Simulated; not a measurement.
## Run report: C₂H₈B₂O, molecular dynamics (part 1 of 3)

The run: molecular dynamics of C₂H₈B₂O. Method and program: UKS LDA/STO-3G.

It belongs to a series of runs on one base structure; here: dynamics from the start.

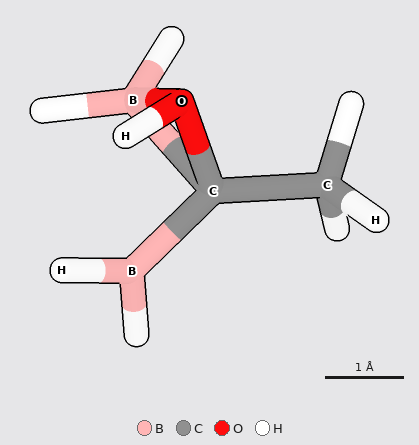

*The starting structure (stick view, seen at a tilt).*

Bond lengths as drawn: B–C 1.48 to 1.65 Å, B–H 1.17 to 1.18 Å, B–O 1.57 Å, C–C 1.51 Å, C–H 1.10 Å, C–O 1.53 Å and H–O 1.03 Å.

Input file
```yaml
crystal:
  periodic: [false, false, false]
  atoms:
    - { symbol: B, position_ang: [-0.848263, 1.007448, 0.272824] }
    - { symbol: C, position_ang: [0.256691, -0.177649, -0.030989] }
    - { symbol: B, position_ang: [-0.133149, -0.902322, 1.193322] }
    - { symbol: C, position_ang: [0.543302, -0.570322, -1.464389] }
    - { symbol: O, position_ang: [0.699928, 1.260379, 0.264987] }
    - { symbol: H, position_ang: [-1.349883, 1.164672, 1.321771] }
    - { symbol: H, position_ang: [-1.379165, 1.41394, -0.686772] }
    - { symbol: H, position_ang: [-0.71165, -1.918221, 1.111485] }
    - { symbol: H, position_ang: [0.14945, -0.455894, 2.245288] }
    - { symbol: H, position_ang: [0.367172, 0.268738, -2.157928] }
    - { symbol: H, position_ang: [-0.133856, -1.398327, -1.733488] }
    - { symbol: H, position_ang: [1.583538, -0.922567, -1.579971] }
    - { symbol: H, position_ang: [0.976185, 1.195324, 1.25896] }
magnetization:
  spin_polarized: true
basis:
  gaussian: { orbitals: STO-3G }
hamiltonian:
  xc: lda
md:
  timestep: 0.5
  n_steps: 250
  ensemble: nvt_langevin
  temperature: 500.0
  initial_velocities: maxwell_boltzmann
  seed: 273156
  friction: 0.05
  temperature_schedule:
    - { n_steps: 62, end_temperature: 500.0 }
    - { n_steps: 188, end_temperature: 1500.0 }
```

Command:
```bash
dft run input.yaml --threads 1 --pin off --max-ram 2048MiB --backend cpu --events-out ev --progress --plain --runs-dir out
```

Output
```
Engine: dft, aarch64-unknown-linux-gnu
Functional definition: SPW92
  exchange = slater_x
  correlation = pw_c
502 factors; integrals over basis functions are off by at most 2.8e-5 eV
mean field evaluation 1: about -5480.3473 eV, gradient 1.2e1 eV
mean field evaluation 2: about -5479.1846 eV, gradient 1.9e1 eV
mean field evaluation 4: about -5481.3714 eV, gradient 8.2e-1 eV
mean field evaluation 8: about -5481.2062 eV, gradient 2.7e-2 eV
mean field -5481.20616936 eV, -201.4306114291 hartree, gradient 3.7e-5 eV, S^2 0.000000; 0 other end points of the search recorded, 0 dependent functions left out
the calculation of the forces begins
reference -5481.20619193 eV, -201.4306122583 hartree; 19, 19 occupied and 14, 14 virtual orbitals, 502 factors
md step     0: t =     0.00 fs  T =   461.5 K (target 500.0 K)  F+E_penalty+E_count = -5481.20616936 eV  E_kin = 0.775560 eV  (24 SCF iters)
these checks for a lower state are left out or cut short: starts, cluster_reference, orbital_swaps, neighbouring_geometries, increment
502 factors; integrals over basis functions are off by at most 2.8e-5 eV
mean field evaluation 16: about -5481.3565 eV, gradient 3.8e-3 eV
mean field -5481.18800108 eV, -201.4299437570 hartree, gradient 8.8e-6 eV, S^2 0.000000; 0 other end points of the search recorded, 0 dependent functions left out
the calculation of the forces begins
reference -5481.18802368 eV, -201.4299445874 hartree; 19, 19 occupied and 14, 14 virtual orbitals, 502 factors
md step     1: t =     0.50 fs  T =   504.8 K (target 500.0 K)  F+E_penalty+E_count = -5481.18800108 eV  E_kin = 0.848300 eV  (27 SCF iters)
[... from here on the SCF iterations and repeated set-up lines of each step are left out, up to the last step ...]
md step     2: t =     1.00 fs  T =   441.3 K (target 500.0 K)  F+E_penalty+E_count = -5481.14478983 eV  E_kin = 0.741520 eV  (27 SCF iters)
md step     3: t =     1.50 fs  T =   439.1 K (target 500.0 K)  F+E_penalty+E_count = -5481.09170502 eV  E_kin = 0.737847 eV  (27 SCF iters)
md step     4: t =     2.00 fs  T =   369.5 K (target 500.0 K)  F+E_penalty+E_count = -5481.03675926 eV  E_kin = 0.620925 eV  (27 SCF iters)
md step     5: t =     2.50 fs  T =   382.0 K (target 500.0 K)  F+E_penalty+E_count = -5480.98717662 eV  E_kin = 0.641886 eV  (27 SCF iters)
md step     6: t =     3.00 fs  T =   341.3 K (target 500.0 K)  F+E_penalty+E_count = -5480.94117470 eV  E_kin = 0.573588 eV  (27 SCF iters)
md step     7: t =     3.50 fs  T =   337.2 K (target 500.0 K)  F+E_penalty+E_count = -5480.90365507 eV  E_kin = 0.566686 eV  (27 SCF iters)
md step     8: t =     4.00 fs  T =   370.0 K (target 500.0 K)  F+E_penalty+E_count = -5480.87250429 eV  E_kin = 0.621716 eV  (27 SCF iters)
md step     9: t =     4.50 fs  T =   350.7 K (target 500.0 K)  F+E_penalty+E_count = -5480.83525771 eV  E_kin = 0.589377 eV  (27 SCF iters)
md step    10: t =     5.00 fs  T =   334.8 K (target 500.0 K)  F+E_penalty+E_count = -5480.79061421 eV  E_kin = 0.562540 eV  (26 SCF iters)
md step    11: t =     5.50 fs  T =   298.9 K (target 500.0 K)  F+E_penalty+E_count = -5480.73888156 eV  E_kin = 0.502224 eV  (27 SCF iters)
md step    12: t =     6.00 fs  T =   231.5 K (target 500.0 K)  F+E_penalty+E_count = -5480.68073716 eV  E_kin = 0.388958 eV  (27 SCF iters)
md step    13: t =     6.50 fs  T =   219.7 K (target 500.0 K)  F+E_penalty+E_count = -5480.61873007 eV  E_kin = 0.369166 eV  (26 SCF iters)
md step    14: t =     7.00 fs  T =   188.0 K (target 500.0 K)  F+E_penalty+E_count = -5480.56046952 eV  E_kin = 0.315960 eV  (22 SCF iters)
md step    15: t =     7.50 fs  T =   152.3 K (target 500.0 K)  F+E_penalty+E_count = -5480.51963097 eV  E_kin = 0.255879 eV  (21 SCF iters)
md step    16: t =     8.00 fs  T =   138.4 K (target 500.0 K)  F+E_penalty+E_count = -5480.50311684 eV  E_kin = 0.232492 eV  (21 SCF iters)
md step    17: t =     8.50 fs  T =   167.4 K (target 500.0 K)  F+E_penalty+E_count = -5480.51255227 eV  E_kin = 0.281258 eV  (22 SCF iters)
md step    18: t =     9.00 fs  T =   165.5 K (target 500.0 K)  F+E_penalty+E_count = -5480.53106929 eV  E_kin = 0.278172 eV  (25 SCF iters)
md step    19: t =     9.50 fs  T =   164.2 K (target 500.0 K)  F+E_penalty+E_count = -5480.55255321 eV  E_kin = 0.275983 eV  (28 SCF iters)
md step    20: t =    10.00 fs  T =   225.6 K (target 500.0 K)  F+E_penalty+E_count = -5480.57473692 eV  E_kin = 0.379075 eV  (28 SCF iters)
md step    21: t =    10.50 fs  T =   273.3 K (target 500.0 K)  F+E_penalty+E_count = -5480.59117527 eV  E_kin = 0.459179 eV  (28 SCF iters)
md step    22: t =    11.00 fs  T =   298.4 K (target 500.0 K)  F+E_penalty+E_count = -5480.61711195 eV  E_kin = 0.501404 eV  (28 SCF iters)
md step    23: t =    11.50 fs  T =   306.0 K (target 500.0 K)  F+E_penalty+E_count = -5480.64412475 eV  E_kin = 0.514201 eV  (28 SCF iters)
md step    24: t =    12.00 fs  T =   385.4 K (target 500.0 K)  F+E_penalty+E_count = -5480.66255252 eV  E_kin = 0.647547 eV  (28 SCF iters)
md step    25: t =    12.50 fs  T =   432.5 K (target 500.0 K)  F+E_penalty+E_count = -5480.67793054 eV  E_kin = 0.726769 eV  (27 SCF iters)
md step    26: t =    13.00 fs  T =   426.2 K (target 500.0 K)  F+E_penalty+E_count = -5480.70111148 eV  E_kin = 0.716140 eV  (27 SCF iters)
md step    27: t =    13.50 fs  T =   457.3 K (target 500.0 K)  F+E_penalty+E_count = -5480.72267622 eV  E_kin = 0.768497 eV  (27 SCF iters)
md step    28: t =    14.00 fs  T =   416.9 K (target 500.0 K)  F+E_penalty+E_count = -5480.73574358 eV  E_kin = 0.700623 eV  (26 SCF iters)
md step    29: t =    14.50 fs  T =   448.7 K (target 500.0 K)  F+E_penalty+E_count = -5480.75280096 eV  E_kin = 0.753956 eV  (27 SCF iters)
md step    30: t =    15.00 fs  T =   457.9 K (target 500.0 K)  F+E_penalty+E_count = -5480.76597253 eV  E_kin = 0.769413 eV  (27 SCF iters)
md step    31: t =    15.50 fs  T =   440.3 K (target 500.0 K)  F+E_penalty+E_count = -5480.76743107 eV  E_kin = 0.739861 eV  (27 SCF iters)
md step    32: t =    16.00 fs  T =   417.2 K (target 500.0 K)  F+E_penalty+E_count = -5480.76037844 eV  E_kin = 0.701136 eV  (27 SCF iters)
md step    33: t =    16.50 fs  T =   443.3 K (target 500.0 K)  F+E_penalty+E_count = -5480.75263554 eV  E_kin = 0.744894 eV  (27 SCF iters)
md step    34: t =    17.00 fs  T =   402.4 K (target 500.0 K)  F+E_penalty+E_count = -5480.73780266 eV  E_kin = 0.676124 eV  (28 SCF iters)
md step    35: t =    17.50 fs  T =   419.0 K (target 500.0 K)  F+E_penalty+E_count = -5480.70221995 eV  E_kin = 0.704020 eV  (28 SCF iters)
md step    36: t =    18.00 fs  T =   330.8 K (target 500.0 K)  F+E_penalty+E_count = -5480.65073507 eV  E_kin = 0.555857 eV  (27 SCF iters)
md step    37: t =    18.50 fs  T =   305.4 K (target 500.0 K)  F+E_penalty+E_count = -5480.60447471 eV  E_kin = 0.513138 eV  (25 SCF iters)
md step    38: t =    19.00 fs  T =   238.1 K (target 500.0 K)  F+E_penalty+E_count = -5480.58604806 eV  E_kin = 0.400077 eV  (29 SCF iters)
md step    39: t =    19.50 fs  T =   262.8 K (target 500.0 K)  F+E_penalty+E_count = -5480.59773370 eV  E_kin = 0.441614 eV  (29 SCF iters)
md step    40: t =    20.00 fs  T =   285.2 K (target 500.0 K)  F+E_penalty+E_count = -5480.62875417 eV  E_kin = 0.479323 eV  (29 SCF iters)
md step    41: t =    20.50 fs  T =   306.7 K (target 500.0 K)  F+E_penalty+E_count = -5480.68001264 eV  E_kin = 0.515389 eV  (29 SCF iters)
md step    42: t =    21.00 fs  T =   290.9 K (target 500.0 K)  F+E_penalty+E_count = -5480.72709056 eV  E_kin = 0.488809 eV  (29 SCF iters)
md step    43: t =    21.50 fs  T =   351.7 K (target 500.0 K)  F+E_penalty+E_count = -5480.75350245 eV  E_kin = 0.590932 eV  (29 SCF iters)
md step    44: t =    22.00 fs  T =   351.8 K (target 500.0 K)  F+E_penalty+E_count = -5480.75843004 eV  E_kin = 0.591109 eV  (29 SCF iters)
md step    45: t =    22.50 fs  T =   353.7 K (target 500.0 K)  F+E_penalty+E_count = -5480.74675490 eV  E_kin = 0.594434 eV  (29 SCF iters)
md step    46: t =    23.00 fs  T =   322.0 K (target 500.0 K)  F+E_penalty+E_count = -5480.72269503 eV  E_kin = 0.541083 eV  (29 SCF iters)
md step    47: t =    23.50 fs  T =   347.3 K (target 500.0 K)  F+E_penalty+E_count = -5480.70494214 eV  E_kin = 0.583677 eV  (29 SCF iters)
md step    48: t =    24.00 fs  T =   373.4 K (target 500.0 K)  F+E_penalty+E_count = -5480.70571530 eV  E_kin = 0.627416 eV  (28 SCF iters)
md step    49: t =    24.50 fs  T =   366.7 K (target 500.0 K)  F+E_penalty+E_count = -5480.72189778 eV  E_kin = 0.616132 eV  (27 SCF iters)
md step    50: t =    25.00 fs  T =   383.5 K (target 500.0 K)  F+E_penalty+E_count = -5480.74844958 eV  E_kin = 0.644488 eV  (29 SCF iters)
md step    51: t =    25.50 fs  T =   434.1 K (target 500.0 K)  F+E_penalty+E_count = -5480.76645229 eV  E_kin = 0.729459 eV  (28 SCF iters)
md step    52: t =    26.00 fs  T =   433.3 K (target 500.0 K)  F+E_penalty+E_count = -5480.76141208 eV  E_kin = 0.728048 eV  (29 SCF iters)
md step    53: t =    26.50 fs  T =   461.8 K (target 500.0 K)  F+E_penalty+E_count = -5480.74222556 eV  E_kin = 0.775995 eV  (28 SCF iters)
md step    54: t =    27.00 fs  T =   411.1 K (target 500.0 K)  F+E_penalty+E_count = -5480.71725477 eV  E_kin = 0.690756 eV  (28 SCF iters)
md step    55: t =    27.50 fs  T =   368.3 K (target 500.0 K)  F+E_penalty+E_count = -5480.69245633 eV  E_kin = 0.618878 eV  (25 SCF iters)
md step    56: t =    28.00 fs  T =   326.8 K (target 500.0 K)  F+E_penalty+E_count = -5480.68007562 eV  E_kin = 0.549180 eV  (28 SCF iters)
md step    57: t =    28.50 fs  T =   320.0 K (target 500.0 K)  F+E_penalty+E_count = -5480.68693363 eV  E_kin = 0.537736 eV  (28 SCF iters)
md step    58: t =    29.00 fs  T =   326.8 K (target 500.0 K)  F+E_penalty+E_count = -5480.71523974 eV  E_kin = 0.549124 eV  (28 SCF iters)
md step    59: t =    29.50 fs  T =   396.1 K (target 500.0 K)  F+E_penalty+E_count = -5480.77371928 eV  E_kin = 0.665555 eV  (28 SCF iters)
md step    60: t =    30.00 fs  T =   385.0 K (target 500.0 K)  F+E_penalty+E_count = -5480.83899730 eV  E_kin = 0.646999 eV  (27 SCF iters)
md step    61: t =    30.50 fs  T =   398.6 K (target 500.0 K)  F+E_penalty+E_count = -5480.87948134 eV  E_kin = 0.669830 eV  (27 SCF iters)
md step    62: t =    31.00 fs  T =   400.9 K (target 500.0 K)  F+E_penalty+E_count = -5480.88631716 eV  E_kin = 0.673621 eV  (27 SCF iters)
md step    63: t =    31.50 fs  T =   353.9 K (target 502.7 K)  F+E_penalty+E_count = -5480.85262556 eV  E_kin = 0.594662 eV  (27 SCF iters)
md step    64: t =    32.00 fs  T =   295.9 K (target 508.0 K)  F+E_penalty+E_count = -5480.79309532 eV  E_kin = 0.497157 eV  (26 SCF iters)
md step    65: t =    32.50 fs  T =   254.6 K (target 513.3 K)  F+E_penalty+E_count = -5480.73515746 eV  E_kin = 0.427767 eV  (28 SCF iters)
md step    66: t =    33.00 fs  T =   221.1 K (target 518.6 K)  F+E_penalty+E_count = -5480.69541588 eV  E_kin = 0.371509 eV  (23 SCF iters)
md step    67: t =    33.50 fs  T =   229.0 K (target 523.9 K)  F+E_penalty+E_count = -5480.70077769 eV  E_kin = 0.384776 eV  (22 SCF iters)
md step    68: t =    34.00 fs  T =   240.3 K (target 529.3 K)  F+E_penalty+E_count = -5480.74038347 eV  E_kin = 0.403776 eV  (21 SCF iters)
md step    69: t =    34.50 fs  T =   277.5 K (target 534.6 K)  F+E_penalty+E_count = -5480.78228940 eV  E_kin = 0.466383 eV  (28 SCF iters)
md step    70: t =    35.00 fs  T =   299.8 K (target 539.9 K)  F+E_penalty+E_count = -5480.80863296 eV  E_kin = 0.503830 eV  (28 SCF iters)
md step    71: t =    35.50 fs  T =   300.9 K (target 545.2 K)  F+E_penalty+E_count = -5480.80175768 eV  E_kin = 0.505550 eV  (28 SCF iters)
md step    72: t =    36.00 fs  T =   325.9 K (target 550.5 K)  F+E_penalty+E_count = -5480.76880806 eV  E_kin = 0.547697 eV  (28 SCF iters)
md step    73: t =    36.50 fs  T =   324.8 K (target 555.9 K)  F+E_penalty+E_count = -5480.71229750 eV  E_kin = 0.545751 eV  (28 SCF iters)
md step    74: t =    37.00 fs  T =   246.0 K (target 561.2 K)  F+E_penalty+E_count = -5480.64801931 eV  E_kin = 0.413313 eV  (24 SCF iters)
md step    75: t =    37.50 fs  T =   254.5 K (target 566.5 K)  F+E_penalty+E_count = -5480.59679602 eV  E_kin = 0.427605 eV  (22 SCF iters)
md step    76: t =    38.00 fs  T =   266.7 K (target 571.8 K)  F+E_penalty+E_count = -5480.55937647 eV  E_kin = 0.448082 eV  (21 SCF iters)
md step    77: t =    38.50 fs  T =   229.1 K (target 577.1 K)  F+E_penalty+E_count = -5480.54870117 eV  E_kin = 0.384967 eV  (22 SCF iters)
md step    78: t =    39.00 fs  T =   289.3 K (target 582.4 K)  F+E_penalty+E_count = -5480.56635138 eV  E_kin = 0.486164 eV  (26 SCF iters)
md step    79: t =    39.50 fs  T =   292.5 K (target 587.8 K)  F+E_penalty+E_count = -5480.58861887 eV  E_kin = 0.491443 eV  (26 SCF iters)
md step    80: t =    40.00 fs  T =   298.1 K (target 593.1 K)  F+E_penalty+E_count = -5480.59369063 eV  E_kin = 0.500956 eV  (27 SCF iters)
md step    81: t =    40.50 fs  T =   300.0 K (target 598.4 K)  F+E_penalty+E_count = -5480.56741274 eV  E_kin = 0.504094 eV  (27 SCF iters)
md step    82: t =    41.00 fs  T =   295.5 K (target 603.7 K)  F+E_penalty+E_count = -5480.50792202 eV  E_kin = 0.496469 eV  (28 SCF iters)
md step    83: t =    41.50 fs  T =   305.0 K (target 609.0 K)  F+E_penalty+E_count = -5480.43497506 eV  E_kin = 0.512569 eV  (28 SCF iters)
md step    84: t =    42.00 fs  T =   275.0 K (target 614.4 K)  F+E_penalty+E_count = -5480.37651691 eV  E_kin = 0.462021 eV  (27 SCF iters)
md step    85: t =    42.50 fs  T =   305.1 K (target 619.7 K)  F+E_penalty+E_count = -5480.33957250 eV  E_kin = 0.512767 eV  (27 SCF iters)
md step    86: t =    43.00 fs  T =   323.8 K (target 625.0 K)  F+E_penalty+E_count = -5480.32863020 eV  E_kin = 0.544064 eV  (28 SCF iters)
md step    87: t =    43.50 fs  T =   370.1 K (target 630.3 K)  F+E_penalty+E_count = -5480.36627479 eV  E_kin = 0.621876 eV  (26 SCF iters)
md step    88: t =    44.00 fs  T =   447.7 K (target 635.6 K)  F+E_penalty+E_count = -5480.44077598 eV  E_kin = 0.752272 eV  (27 SCF iters)
md step    89: t =    44.50 fs  T =   502.4 K (target 641.0 K)  F+E_penalty+E_count = -5480.51500771 eV  E_kin = 0.844219 eV  (28 SCF iters)
md step    90: t =    45.00 fs  T =   549.0 K (target 646.3 K)  F+E_penalty+E_count = -5480.56340772 eV  E_kin = 0.922600 eV  (27 SCF iters)
md step    91: t =    45.50 fs  T =   507.2 K (target 651.6 K)  F+E_penalty+E_count = -5480.56917074 eV  E_kin = 0.852323 eV  (27 SCF iters)
md step    92: t =    46.00 fs  T =   496.3 K (target 656.9 K)  F+E_penalty+E_count = -5480.54039343 eV  E_kin = 0.833978 eV  (27 SCF iters)
md step    93: t =    46.50 fs  T =   526.6 K (target 662.2 K)  F+E_penalty+E_count = -5480.50667621 eV  E_kin = 0.884861 eV  (26 SCF iters)
md step    94: t =    47.00 fs  T =   469.3 K (target 667.6 K)  F+E_penalty+E_count = -5480.48015568 eV  E_kin = 0.788676 eV  (27 SCF iters)
md step    95: t =    47.50 fs  T =   389.6 K (target 672.9 K)  F+E_penalty+E_count = -5480.45304739 eV  E_kin = 0.654747 eV  (27 SCF iters)
md step    96: t =    48.00 fs  T =   360.4 K (target 678.2 K)  F+E_penalty+E_count = -5480.43876746 eV  E_kin = 0.605639 eV  (27 SCF iters)
md step    97: t =    48.50 fs  T =   454.6 K (target 683.5 K)  F+E_penalty+E_count = -5480.45515835 eV  E_kin = 0.763867 eV  (27 SCF iters)
md step    98: t =    49.00 fs  T =   470.3 K (target 688.8 K)  F+E_penalty+E_count = -5480.49112335 eV  E_kin = 0.790311 eV  (27 SCF iters)
md step    99: t =    49.50 fs  T =   489.5 K (target 694.1 K)  F+E_penalty+E_count = -5480.52033857 eV  E_kin = 0.822560 eV  (27 SCF iters)
md step   100: t =    50.00 fs  T =   489.0 K (target 699.5 K)  F+E_penalty+E_count = -5480.51707378 eV  E_kin = 0.821664 eV  (27 SCF iters)
md step   101: t =    50.50 fs  T =   519.9 K (target 704.8 K)  F+E_penalty+E_count = -5480.47559078 eV  E_kin = 0.873629 eV  (27 SCF iters)
md step   102: t =    51.00 fs  T =   499.3 K (target 710.1 K)  F+E_penalty+E_count = -5480.40830969 eV  E_kin = 0.839060 eV  (26 SCF iters)
md step   103: t =    51.50 fs  T =   411.2 K (target 715.4 K)  F+E_penalty+E_count = -5480.35875598 eV  E_kin = 0.690985 eV  (26 SCF iters)
md step   104: t =    52.00 fs  T =   476.7 K (target 720.7 K)  F+E_penalty+E_count = -5480.36399693 eV  E_kin = 0.800989 eV  (25 SCF iters)
md step   105: t =    52.50 fs  T =   449.9 K (target 726.1 K)  F+E_penalty+E_count = -5480.40988396 eV  E_kin = 0.755976 eV  (26 SCF iters)
md step   106: t =    53.00 fs  T =   497.6 K (target 731.4 K)  F+E_penalty+E_count = -5480.46687264 eV  E_kin = 0.836212 eV  (26 SCF iters)
md step   107: t =    53.50 fs  T =   609.2 K (target 736.7 K)  F+E_penalty+E_count = -5480.51224454 eV  E_kin = 1.023751 eV  (26 SCF iters)
md step   108: t =    54.00 fs  T =   528.0 K (target 742.0 K)  F+E_penalty+E_count = -5480.52123015 eV  E_kin = 0.887291 eV  (26 SCF iters)
md step   109: t =    54.50 fs  T =   630.3 K (target 747.3 K)  F+E_penalty+E_count = -5480.48987666 eV  E_kin = 1.059220 eV  (26 SCF iters)
md step   110: t =    55.00 fs  T =   514.0 K (target 752.7 K)  F+E_penalty+E_count = -5480.42992416 eV  E_kin = 0.863715 eV  (26 SCF iters)
```

Timing: the LDA/STO-3G dynamics run behind this (13 atoms in its input) took 8.6 min (wall time) on one thread of Arm Neoverse V1, with a peak memory of 0.098 GiB. The host was shared, so the time is rough. The program was a development build.
